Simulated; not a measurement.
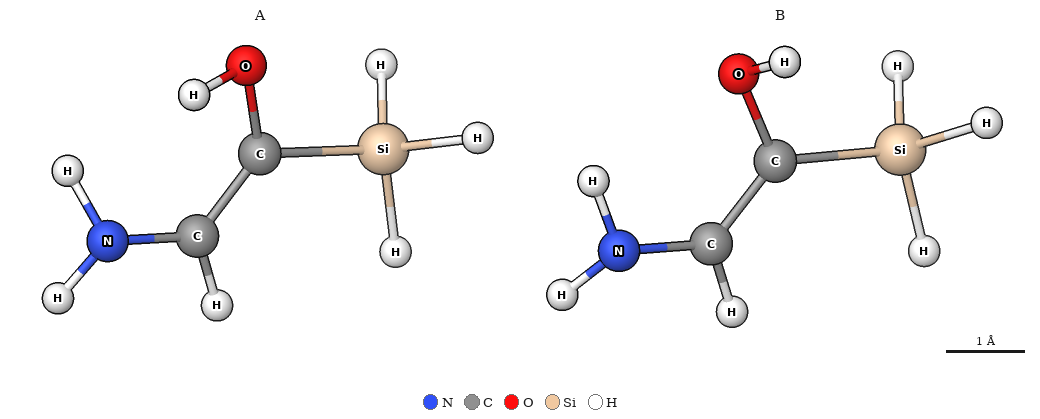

Two geometries of C2H7NOSi, drawn at one scale. One is the start of a relaxation, the other its converged end. The picture is a ball-and-stick view, seen at a tilt.

All numbers below come from RKS CAM-B3LYP-D4/6-31G*. (no spin polarisation; force threshold 0.02 eV/Å; at most 50 steps)

Q: Which one is relaxed?

A: Structure B is the relaxed one. The run was meant to prepare an end point of a later path (hydrogen shift) calculation, from a guessed geometry; whether the relaxed structure still is that end point isn't judged here. An H atom moves most after the best rigid fit: 1.00 Å. Largest moves by element: H 1.00 Å, O 0.38 Å, N 0.17 Å, C 0.17 Å, Si 0.09 Å. Near-neighbour distances that change, for instance: H–O 1.051 → 0.968 Å, C–N 1.318 → 1.379 Å, C–Si 1.894 → 1.850 Å, C–O 1.379 → 1.408 Å. Bond angles that change, for instance: C–O–H 99.6° → 108.4°, C–C–O 124.8° → 116.3°, O–C–Si 112.7° → 118.5°. Among other motions, groups turn about C–O by about 95°. After 23 accepted moves (31 points after the start) the energy has fallen by 52.0 kJ/mol. The largest force component goes from 4 to 0.01 eV/Å. The line search rejected the trial steps at points 3, 5, 11, 13, 18, 22, 27, 30 of the run, counted from 0.

The CAM-B3LYP-D4/6-31G* relaxation behind this (12 atoms in its input) needed 1.7 min on 2 threads of Arm Neoverse V1, with a peak memory of 0.23 GiB. Command: `dft run input.yaml --threads 2 --pin off --max-ram 3072MiB --backend cpu --events-out ev --progress --plain --runs-dir out`. The host was shared, and the program was a development build.
